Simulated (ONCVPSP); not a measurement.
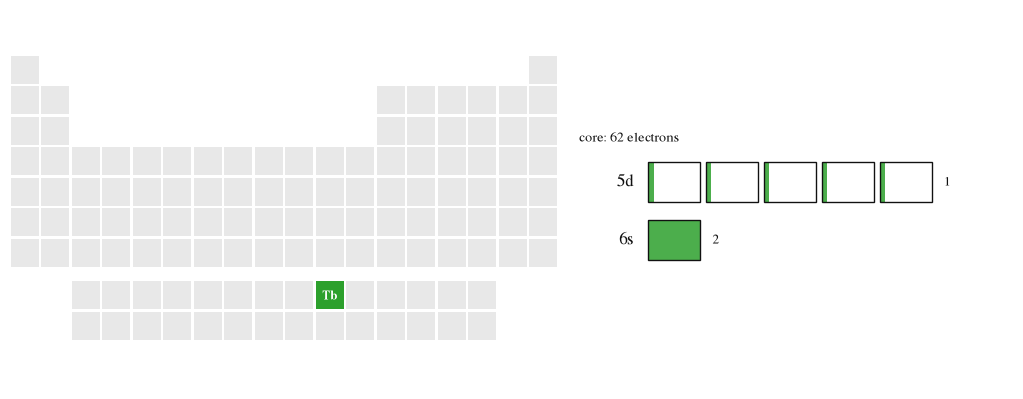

*Left, the place of terbium in the periodic table; right, the valence shells of the reference configuration: a box for each of the 2l + 1 orbitals, shaded by the share of the shell that is filled, with the electron count at the right. The shells are those of the unaltered input.*

Pseudopotential generation, with input and output: Tb

System: terbium (Tb, Z = 65), core [Xe] 4f8, reference valence 5d1 6s2, valence charge 3. (This line and the method describe the unaltered input from which the odd one was made.)
Method: ONCV potential, LDA (Perdew-Zunger), scalar-relativistic, made with ONCVPSP 4.0.1.

## The input
```
# ATOM AND REFERENCE CONFIGURATION
# atsym  z   nc   nv     iexc    psfile
  Tb 65.00   12    2        3      upf
#
#   n    l    f
    1    0    2.00
    2    0    2.00
    2    1    6.00
    3    0    2.00
    3    1    6.00
    3    2   10.00
    4    0    2.00
    4    1    6.00
    4    2   10.00
    4    3    8.00
    5    0    2.00
    5    1    6.00
    5    2    1.00
    6    0    2.00
#
# PSEUDOPOTENTIAL AND OPTIMIZATION
# lmax
    2
#
#   l,   rc,      ep,       ncon, nbas, qcut
    0    2.85    0.00    4    7    1.90
    1    3.75    0.04    4    7    2.60
    2    0.10    0.00    3    8    4.20
#
# LOCAL POTENTIAL
# lloc, lpopt,  rc(5),   dvloc0
    4    5    2.80    3.00
#
# VANDERBILT-KLEINMAN-BYLANDER PROJECTORs
# l, nproj, debl
    0    1    3.20
    1    2    1.00
    2    1    1.60
#
# MODEL CORE CHARGE
# icmod, fcfact, rcfact
    0    0.00    0.00
#
# LOG DERIVATIVE ANALYSIS
# epsh1, epsh2, depsh
   -2.00    5.00    0.02
#
# OUTPUT GRID
# rlmax, drl
    6.00    0.01
#
# TEST CONFIGURATIONS
# ncnf
    4
# nvcnf
#   n    l    f
    2
    5    2    1.00
    6    0    1.00
#
    2
    5    2    1.00
    6    0    0.00
#
    2
    5    2    1.00
    6    0    1.50
#
    3
    5    2    0.00
    6    0    2.00
    6    1    1.00
#
```

Launched with:
```bash
oncvpsp.x < Tb.dat > Tb.out
```

## Output (extracts)
```
ONCVPSP  (Optimized Norm-Conservinng Vanderbilt PSeudopotential)
scalar-relativistic version 4.0.1

ONCVPSP  (Optimized Norm-Conservinng Vanderbilt PSeudopotential)
scalar-relativistic version 4.0.1 03/01/2019

While it is not required under the terms of the GNU GPL, it is
suggested that you cite D. R. Hamann, Phys. Rev. B 88, 085117 (2013)
in any publication utilizing these pseudopotentials.

test_data: rc < rc(lloc) for l = 2.  Not allowed.
ERROR: test_data found   1 ERROR; stopping
```

## Outcome

| quantity | value |
| --- | --- |
| outcome | refused by the program |
| hardware | 1 CPU thread, shared host |

## What went wrong

This input holds a deliberate fault: rc of l = 2 set to 0.10 bohr. The generator stopped with the message “test_data: rc < rc(lloc) for l = 2. Not allowed.”. In words: the input breaks a rule of the program: no channel may have a smaller radius than the local channel. The open f shell is frozen into the core, so the potential fits one valence alone and carries no f magnetism.

The ONCVPSP run behind this lasted 0.01 s of wall time on one thread (processor not recorded).
